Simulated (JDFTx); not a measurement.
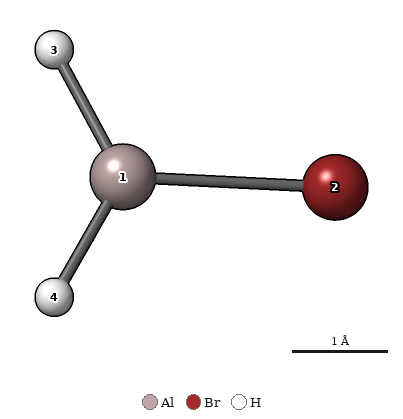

*The structure (ball-and-stick view of the molecule without its box, seen at a tilt; atoms are numbered from 1 in the order of the input). An atom can appear more than once, as a periodic image.*

**Solvation calculation of AlH₂Br (part 1 of 2)**

AlH₂Br (4 atoms in the cell), computed with Kohn-Sham DFT of a periodic cell, PBE with D2, PseudoDojo-SR-PBE-0.5-standard, no spin polarisation (JDFTx 1.7.0 (patched build)).

The program's output
```
*************** JDFTx 1.7.0 (patched build) ***************

Input parsed successfully to the following command list (including defaults):
[... the input with its defaults ...]

---------- Setting up symmetries ----------

Found 16 point-group symmetries of the bravais lattice
Found 1 space-group symmetries with basis
Applied RMS atom displacement 0 bohrs to make symmetries exact.

---------- Initializing the Grid ----------
R =
[      22.6767            0            0  ]
[            0      22.6767            0  ]
[            0            0       20.787  ]
unit cell volume = 10689.4
G =
[   0.277077          0          0  ]
[          0   0.277077          0  ]
[          0          0   0.302265  ]
Minimum fftbox size, Smin = [  124  124  116  ]
Chosen fftbox size, S = [  126  126  120  ]

---------- Exchange Correlation functional ----------
Initalized PBE GGA exchange.
Initalized PBE GGA correlation.

---------- Setting up pseudopotentials ----------
Width of ionic core gaussian charges (only for fluid interactions / plotting) set to 0.296192

Reading pseudopotential file 'pseudo/Al.upf':
  'Al' pseudopotential, 'PBE' functional
  Generated using ONCVPSP code by D. R. Hamann
  3 valence electrons, 2 orbitals, 6 projectors, 1001 radial grid points, with lMax = 2
    3S    l: 0   occupation:  2.0   eigenvalue: -0.284914
    3P    l: 1   occupation:  1.0   eigenvalue: -0.099668
  Core radius for overlap checks: 1.74 bohrs.

Reading pseudopotential file 'pseudo/Br.upf':
  'Br' pseudopotential, 'PBE' functional
  Generated using ONCVPSP code by D. R. Hamann
  7 valence electrons, 2 orbitals, 6 projectors, 1001 radial grid points, with lMax = 2
    4S    l: 0   occupation:  2.0   eigenvalue: -0.739928
    4P    l: 1   occupation:  5.0   eigenvalue: -0.288839
  Core radius for overlap checks: 1.88 bohrs.

Reading pseudopotential file 'pseudo/H.upf':
  'H' pseudopotential, 'PBE' functional
  Generated using ONCVPSP code by D. R. Hamann
  1 valence electrons, 1 orbitals, 3 projectors, 1001 radial grid points, with lMax = 1
    1S    l: 0   occupation:  1.0   eigenvalue: -0.238602
  Core radius for overlap checks: 0.96 bohrs.

Initialized 3 species with 4 total atoms.

Folded 1 k-points by 1x1x1 to 1 k-points.

---------- Setting up k-points, bands, fillings ----------
No reducable k-points.
Computing the number of bands and number of electrons
Calculating initial fillings.
Turning on subspace rotations due to non-scalar fillings.
nElectrons:  12.000000   nBands: 11   nStates: 1

----- Setting up reduced wavefunction bases (one per k-point) -----
average nbasis = 110301.000 , ideal nbasis = 110280.703

Initializing DFT-D2 calculator:
	Al:  C6:  187.16 Eh-a0^6  R0: 3.097 a0
	Br:  C6:  216.30 Eh-a0^6  R0: 3.305 a0
	 H:  C6:    2.43 Eh-a0^6  R0: 1.892 a0

---------- Setting up ewald sum ----------
Optimum gaussian width for ewald sums = 6.975104 bohr.
Real space sum over 891 unit cells with max indices [  4  4  5  ]
Reciprocal space sum over 2197 terms with max indices [  6  6  6  ]

---------- Allocating electronic variables ----------
Reading eigenvalues from 'vacuum.eigenvals'.
Initializing wave functions:  reading from 'vacuum.wfns'
----- createFluidSolver() ----- (Fluid-side solver setup)
   Initializing fluid molecule 'CH3CN'
     Initializing site 'center'
       Hard sphere radius: 2.11649 bohrs
       Positions in reference frame:
         [ +0.000000 +0.000000 +0.000000 ]
     Initializing site 'C1'
       Electron density: cuspless exponential with width 0.44 and norm 4.7128
       Charge density: gaussian nuclear width 0.535422 with net site charge 0.7128
       Polarizability: cuspless exponential with width 0.35 and norm 4.49
       Positions in reference frame:
         [ +0.000000 +0.000000 -2.450975 ]
     Initializing site 'C2'
       Electron density: cuspless exponential with width 0.39 and norm 3.4832
       Charge density: gaussian nuclear width 0.535422 with net site charge -0.5168
       Polarizability: cuspless exponential with width 0.39 and norm 7.18
       Positions in reference frame:
         [ +0.000000 +0.000000 +0.311805 ]
     Initializing site 'H'
       Electron density: cuspless exponential with width 0.28 and norm 0.7659
       Charge density: gaussian nuclear width 0.377945 with net site charge -0.2341
       Polarizability: cuspless exponential with width 0.37 and norm 4.33
       Positions in reference frame:
         [ +0.000000 +1.947047 -3.168120 ]
         [ +1.686192 -0.973524 -3.168120 ]
         [ -1.686192 -0.973524 -3.168120 ]
     Initializing site 'N'
       Electron density: cuspless exponential with width 0.37 and norm 5.5063
       Charge density: gaussian nuclear width 0.488179 with net site charge 0.5063
       Polarizability: cuspless exponential with width 0.35 and norm 5.85
       Positions in reference frame:
         [ +0.000000 +0.000000 +2.505777 ]
     Net charge: 0   dipole magnitude: 1.58545
     Initializing spherical shell mfKernel with radius 4.00622 Bohr
     deltaS corrections:
       site 'center': 0
       site 'C1': -3.23112
       site 'C2': -30.1398
       site 'H': -9.23538
       site 'N': -3.91197

Correction to mu due to finite nuclear width = -0.000618809
   Cavity determined by nc: 0.00018 and sigma: 0.6
   Effective cavity tension: -6.3e-07 Eh/bohr^2 to account for cavitation and dispersion.

-------- Electronic minimization -----------
	Linear fluid (dielectric constant: 38.8) occupying 0.902831 of unit cell:	Completed after 11 iterations at
ElecMinimize: Iter:   0  Etot: -16.813045626411103  |grad|_K:  2.722e-05  alpha:  1.000e+00
	Linear fluid (dielectric constant: 38.8) occupying 0.903116 of unit cell:	Completed after 7 iterations at
	Linear fluid (dielectric constant: 38.8) occupying 0.903532 of unit cell:	Completed after 8 iterations at
	SubspaceRotationAdjust: set factor to 1.24
ElecMinimize: Iter:   1  Etot: -16.814859641591234  |grad|_K:  2.348e-05  alpha:  2.080e+00  linmin:  4.598e-04
	Linear fluid (dielectric constant: 38.8) occupying 0.903236 of unit cell:	Completed after 10 iterations at
	Linear fluid (dielectric constant: 38.8) occupying 0.903239 of unit cell:	Completed after 0 iterations at
	SubspaceRotationAdjust: set factor to 1.32
ElecMinimize: Iter:   2  Etot: -16.816175854443145  |grad|_K:  2.053e-05  alpha:  2.059e+00  linmin:  1.244e-04
	Linear fluid (dielectric constant: 38.8) occupying 0.902736 of unit cell:	Completed after 12 iterations at
	Linear fluid (dielectric constant: 38.8) occupying 0.902785 of unit cell:	Completed after 6 iterations at
	SubspaceRotationAdjust: set factor to 1.34
ElecMinimize: Iter:   3  Etot: -16.817147553916939  |grad|_K:  2.887e-05  alpha:  1.867e+00  linmin:  4.073e-04
	Linear fluid (dielectric constant: 38.8) occupying 0.901854 of unit cell:	Completed after 19 iterations at
	Linear fluid (dielectric constant: 38.8) occupying 0.902626 of unit cell:	Completed after 13 iterations at
	SubspaceRotationAdjust: set factor to 1.35
ElecMinimize: Iter:   4  Etot: -16.817702272732831  |grad|_K:  3.630e-05  alpha:  4.842e-01  linmin: -3.483e-04
	Linear fluid (dielectric constant: 38.8) occupying 0.902343 of unit cell:	Completed after 17 iterations at
	Linear fluid (dielectric constant: 38.8) occupying 0.902376 of unit cell:	Completed after 8 iterations at
	SubspaceRotationAdjust: set factor to 1.36
ElecMinimize: Iter:   5  Etot: -16.818600393433286  |grad|_K:  5.179e-05  alpha:  4.389e-01  linmin:  2.213e-04
	Linear fluid (dielectric constant: 38.8) occupying 0.901444 of unit cell:	Completed after 21 iterations at
	Linear fluid (dielectric constant: 38.8) occupying 0.902241 of unit cell:	Completed after 17 iterations at
	SubspaceRotationAdjust: set factor to 1.38
ElecMinimize: Iter:   6  Etot: -16.818844362045663  |grad|_K:  5.877e-05  alpha:  8.582e-02  linmin: -1.129e-04
	Linear fluid (dielectric constant: 38.8) occupying 0.902036 of unit cell:	Completed after 16 iterations at
	Linear fluid (dielectric constant: 38.8) occupying 0.901780 of unit cell:	Completed after 17 iterations at
	SubspaceRotationAdjust: set factor to 1.39
ElecMinimize: Iter:   7  Etot: -16.819159100185797  |grad|_K:  8.051e-05  alpha:  1.773e-01  linmin:  7.017e-04
	Linear fluid (dielectric constant: 38.8) occupying 0.900445 of unit cell:	Completed after 23 iterations at
	Linear fluid (dielectric constant: 38.8) occupying 0.901780 of unit cell:	Completed after 18 iterations at
	SubspaceRotationAdjust: set factor to 1.42
ElecMinimize: Iter:   8  Etot: -16.819161526139474  |grad|_K:  8.067e-05  alpha:  7.827e-04  linmin: -3.372e-06
	Linear fluid (dielectric constant: 38.8) occupying 0.901775 of unit cell:	Completed after 0 iterations at
ElecMinimize: 	Wrong curvature in test step, increasing alphaT to 2.348185e-03.
	Linear fluid (dielectric constant: 38.8) occupying 0.901775 of unit cell:	Completed after 0 iterations at
	SubspaceRotationAdjust: set factor to 1.44
ElecMinimize: Iter:   9  Etot: -16.819174041730680  |grad|_K:  8.096e-05  alpha: -5.038e-02  linmin: -7.743e-04
	Linear fluid (dielectric constant: 38.8) occupying 0.886616 of unit cell:	Completed after 33 iterations at
	Linear fluid (dielectric constant: 38.8) occupying 0.901757 of unit cell:	Completed after 25 iterations at
ElecMinimize: 	Step increased Etot by 1.535149e-04, reducing alpha to 7.185338e-03.
	Linear fluid (dielectric constant: 38.8) occupying 0.902041 of unit cell:	Completed after 16 iterations at
ElecMinimize: 	Step increased Etot by 1.865459e-03, reducing alpha to 7.185338e-04.
	Linear fluid (dielectric constant: 38.8) occupying 0.902066 of unit cell:	Completed after 9 iterations at
ElecMinimize: 	Step increased Etot by 2.115913e-03, reducing alpha to 7.185338e-05.
ElecMinimize: 	Step failed to reduce Etot after 3 attempts. Quitting step.
ElecMinimize: 	Undoing step.
	Linear fluid (dielectric constant: 38.8) occupying 0.902067 of unit cell:	Completed after 0 iterations at
ElecMinimize: 	Step failed: resetting search direction.
	SubspaceRotationAdjust: set factor to 1.45
ElecMinimize: Iter:  10  Etot: -16.817055345692495  |grad|_K:  9.376e-05  alpha:  7.185e-05
	Linear fluid (dielectric constant: 38.8) occupying 0.901576 of unit cell:	Completed after 10 iterations at
	Linear fluid (dielectric constant: 38.8) occupying 0.901798 of unit cell:	Completed after 13 iterations at
	SubspaceRotationAdjust: set factor to 1.65
ElecMinimize: Iter:  11  Etot: -16.824176999506005  |grad|_K:  6.007e-05  alpha:  6.390e-01  linmin: -1.247e-03
	Linear fluid (dielectric constant: 38.8) occupying 0.901985 of unit cell:	Completed after 20 iterations at
	Linear fluid (dielectric constant: 38.8) occupying 0.902025 of unit cell:	Completed after 17 iterations at
	SubspaceRotationAdjust: set factor to 1.72
ElecMinimize: Iter:  12  Etot: -16.828312019222203  |grad|_K:  5.747e-05  alpha:  9.229e-01  linmin:  1.330e-03
	Linear fluid (dielectric constant: 38.8) occupying 0.901628 of unit cell:	Completed after 21 iterations at
	Linear fluid (dielectric constant: 38.8) occupying 0.901805 of unit cell:	Completed after 17 iterations at
	SubspaceRotationAdjust: set factor to 1.75
ElecMinimize: Iter:  13  Etot: -16.829821366357343  |grad|_K:  6.795e-05  alpha:  5.429e-01  linmin: -4.870e-05
	Linear fluid (dielectric constant: 38.8) occupying 0.901183 of unit cell:	Completed after 20 iterations at
	Linear fluid (dielectric constant: 38.8) occupying 0.901255 of unit cell:	Completed after 10 iterations at
	SubspaceRotationAdjust: set factor to 1.75
ElecMinimize: Iter:  14  Etot: -16.832668591007085  |grad|_K:  7.065e-05  alpha:  4.847e-01  linmin:  2.170e-04
	Linear fluid (dielectric constant: 38.8) occupying 0.900638 of unit cell:	Completed after 19 iterations at
	Linear fluid (dielectric constant: 38.8) occupying 0.900950 of unit cell:	Completed after 14 iterations at
	SubspaceRotationAdjust: set factor to 1.79
ElecMinimize: Iter:  15  Etot: -16.834010220484309  |grad|_K:  6.405e-05  alpha:  2.535e-01  linmin:  8.372e-05
	Linear fluid (dielectric constant: 38.8) occupying 0.900650 of unit cell:	Completed after 14 iterations at
	Linear fluid (dielectric constant: 38.8) occupying 0.900651 of unit cell:	Completed after 0 iterations at
	SubspaceRotationAdjust: set factor to 1.92
ElecMinimize: Iter:  16  Etot: -16.835231110841882  |grad|_K:  5.002e-05  alpha:  2.530e-01  linmin: -1.425e-04
	Linear fluid (dielectric constant: 38.8) occupying 0.900426 of unit cell:	Completed after 12 iterations at
	Linear fluid (dielectric constant: 38.8) occupying 0.900374 of unit cell:	Completed after 7 iterations at
	SubspaceRotationAdjust: set factor to 2.1
ElecMinimize: Iter:  17  Etot: -16.836210328833879  |grad|_K:  4.740e-05  alpha:  3.106e-01  linmin: -1.079e-04
	Linear fluid (dielectric constant: 38.8) occupying 0.900145 of unit cell:	Completed after 15 iterations at
	Linear fluid (dielectric constant: 38.8) occupying 0.900129 of unit cell:	Completed after 4 iterations at
	SubspaceRotationAdjust: set factor to 2.24
ElecMinimize: Iter:  18  Etot: -16.837125499775894  |grad|_K:  4.320e-05  alpha:  3.321e-01  linmin:  1.429e-04
	Linear fluid (dielectric constant: 38.8) occupying 0.899921 of unit cell:	Completed after 15 iterations at
	Linear fluid (dielectric constant: 38.8) occupying 0.899981 of unit cell:	Completed after 10 iterations at
	SubspaceRotationAdjust: set factor to 2.34
ElecMinimize: Iter:  19  Etot: -16.837644529558585  |grad|_K:  3.612e-05  alpha:  2.371e-01  linmin: -8.321e-06
	Linear fluid (dielectric constant: 38.8) occupying 0.899828 of unit cell:	Completed after 12 iterations at
	Linear fluid (dielectric constant: 38.8) occupying 0.899815 of unit cell:	Completed after 1 iterations at
	SubspaceRotationAdjust: set factor to 2.38
ElecMinimize: Iter:  20  Etot: -16.838052767249852  |grad|_K:  3.075e-05  alpha:  2.571e-01  linmin: -6.630e-05
	Linear fluid (dielectric constant: 38.8) occupying 0.899639 of unit cell:	Completed after 9 iterations at
	Linear fluid (dielectric constant: 38.8) occupying 0.899638 of unit cell:	Completed after 0 iterations at
	SubspaceRotationAdjust: set factor to 2.41
ElecMinimize: Iter:  21  Etot: -16.838354917799307  |grad|_K:  2.701e-05  alpha:  2.582e-01  linmin: -4.934e-05
	Linear fluid (dielectric constant: 38.8) occupying 0.899488 of unit cell:	Completed after 7 iterations at
	Linear fluid (dielectric constant: 38.8) occupying 0.899491 of unit cell:	Completed after 0 iterations at
	SubspaceRotationAdjust: set factor to 2.46
```

The JDFTx run behind this (4 atoms in its input) took 5.2 min on one thread of Arm Neoverse V2. The command was `jdftx -c 1 -i fluid.in -o fluid.out`. The host was shared with other jobs, which can slow a run.
